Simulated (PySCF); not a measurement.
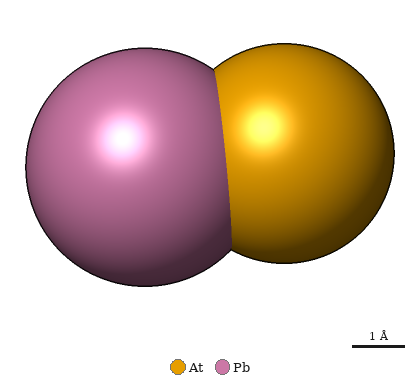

A diatomic species, drawn at its LC-wPBE/def2-SVP bond length. Charge +1, singlet. Program: PySCF 2.14.0; At def2-SVP with ECP60, Pb def2-SVP with ECP60; scalar-relativistic core potentials.

Give the equilibrium distance, the harmonic wavenumber and the dissociation energy to ground-configuration atoms with CCSD/def2-SVP; HF/def2-SVP; LC-wPBE/def2-SVP; MP2/def2-SVP; PBE0/def2-SVP.

The species is PbAt⁺.

```tsv
level	r_e (Å)	ω_e (cm⁻¹)	D_e (eV)
CCSD/def2-SVP	2.799	171	2.66
HF/def2-SVP	2.789	172	1.66
LC-wPBE/def2-SVP	2.738	183	2.62
MP2/def2-SVP	2.787	176	2.86
PBE0/def2-SVP	2.775	173	3.15
```

The run warned: large T1 diagnostic.
